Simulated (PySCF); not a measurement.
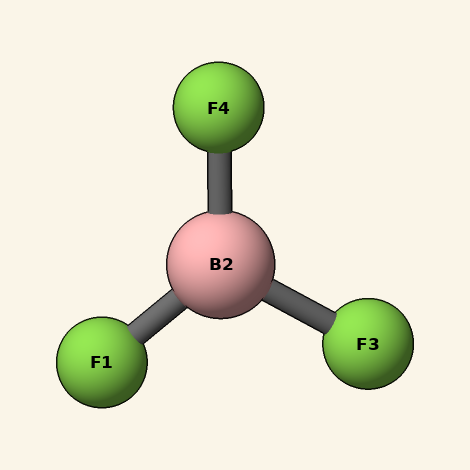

The questions are on isotropic NMR shieldings of the F atoms. Geometry: a frame of a GFN2-xTB molecular-dynamics simulation, not a minimum. Level of theory: GIAO PBE0/pcSseg-1 NMR shielding, non-relativistic, gas phase (PySCF 2.14.0).

Give the isotropic NMR shieldings of the F atoms atom by atom.

| atom | σ (ppm) |
| --- | --- |
| F1 | 292.0 |
| F3 | 286.0 |
| F4 | 311.2 |

Time and hardware: the PBE0/pcSseg-1 NMR shielding run behind this (4 atoms in its input) took 5.2 s of wall time on one thread (processor not recorded).
